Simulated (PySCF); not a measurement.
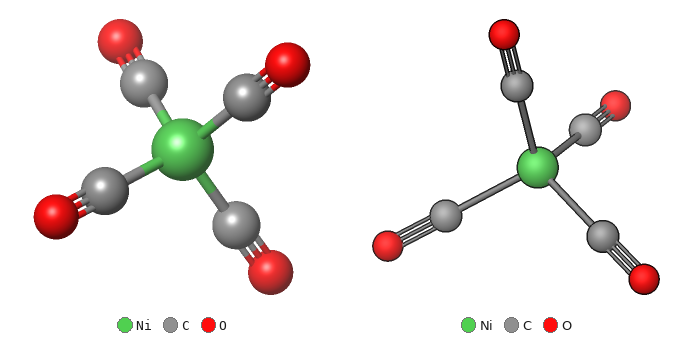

Simulated data, not a measurement (program: PySCF).

Both panels show the same species.

Charge 0, singlet.

What is the molecular formula?

Answer. C4NiO4, 9 atoms: 4 carbon, 1 nickel and 4 oxygen.

What is its SMILES?

Answer. [O+]#[C-]->[Ni](<-[C-]#[O+])(<-[C-]#[O+])<-[C-]#[O+]

Count the bonded pairs by element.

Answer. 4 C–O, 4 C–Ni.

Cost: the PBE0-D3(BJ)/def2-SVP geometry optimisation behind this (9 atoms in its input) took 63 s (wall time) on one thread (processor not recorded).
